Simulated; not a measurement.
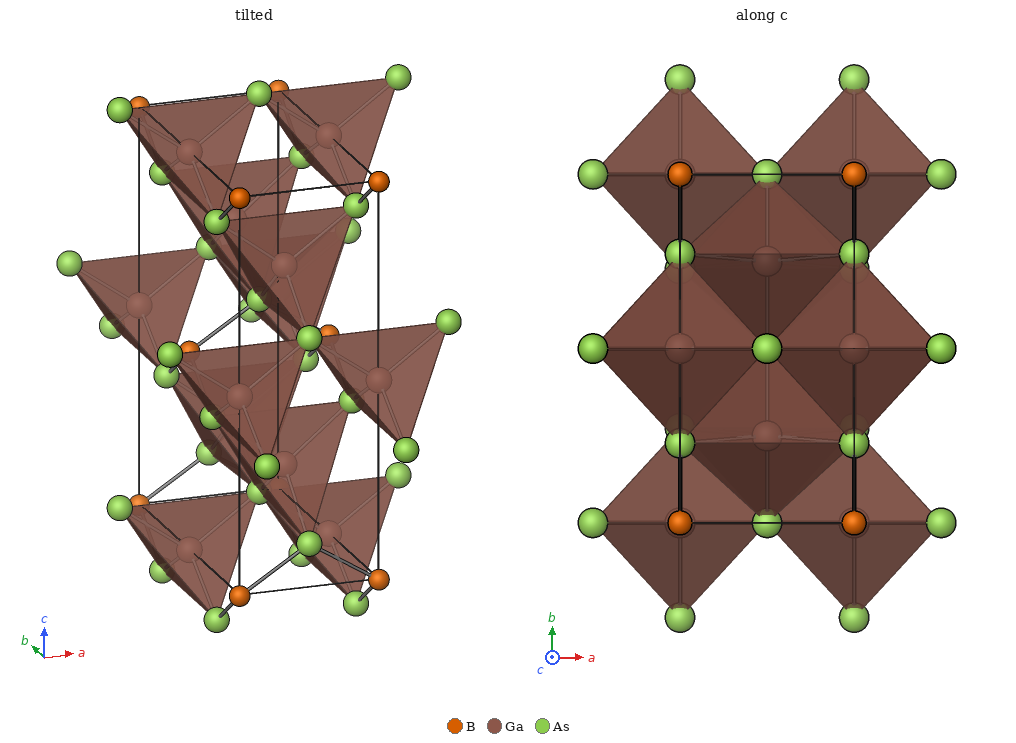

Drawn in the polyhedral manner and seen slightly off an axis and along the c axis. The conventional unit cell is drawn as a box. Some atoms of the next cells are drawn as well.

Ga3BAs4, space group Amm2 (No. 38), a = 3.854 Å, b = 7.715 Å, c = 10.962 Å, α = 90.00°, β = 90.00°, γ = 90.00°. The model was built from a structure type filled with these elements by a generator (whether the compound takes this form wasn't checked). Earlier steps of the study may have refined or changed the cell and positions. It was run through an electronic-structure code as a DFT input.

This one geometry was computed with an electronic-structure code (DFT, plane waves, PAW) at five levels of theory: PBE with spin-orbit coupling, r2SCAN, PBE0, HSE06 and PBE. It was relaxed beforehand with r2SCAN.

**Which level gives the highest pressure at this volume, and what does that say about its equilibrium volume?**

Highest: PBE with spin-orbit coupling (2.6 GPa) and PBE (2.6 GPa), which points to the largest equilibrium volume. Lowest, with the smallest volume: r2SCAN (0.0 GPa), PBE0 (0.1 GPa) and HSE06 (0.3 GPa). Levels within 0.5 GPa of each other can't be told apart.

**How does the band gap change with the level of theory?**

PBE with spin-orbit coupling: a gap of 0.16 eV, direct; PBE: a gap of 0.21 eV, direct; r2SCAN: a gap of 0.46 eV, direct; HSE06: a gap of 0.91 eV, direct; PBE0: a gap of 1.58 eV, direct.

**Collect the results in a table.**

| level | cutoff (eV) | k-mesh of the run's cell | gap (eV) | pressure (GPa) |
| --- | --- | --- | --- | --- |
| PBE with spin-orbit coupling | 420 | 6×4×4 | 0.16 | 2.6 |
| r2SCAN | 500 | 6×4×4 | 0.46 | 0.0 |
| PBE0 | 420 | 4×2×2 | 1.58 | 0.1 |
| HSE06 | 420 | 4×2×2 | 0.91 | 0.3 |
| PBE | 420 | 6×4×4 | 0.21 | 2.6 |

Gaps are taken on the k-mesh, the band path or extra points of each run.

Cost: 5 timed runs behind this (inputs of 8 atoms) took 35 s to 5.8 min of wall time each (median 1.8 min), on 4 threads of Intel Xeon at 2.5 GHz (Skylake/Cascade Lake). Among them: PBE band structure, 35 s; r2SCAN single point, 35 s; PBE0 single point, 3.8 min; HSE06 single point, 5.8 min. Launch command: `dft run input.yaml --threads 4 --pin off --max-ram 6451MiB --backend cpu --events-out ev --progress --plain --runs-dir out`. Each time covers all that its run computed. The hosts were shared, and the program was a development build.
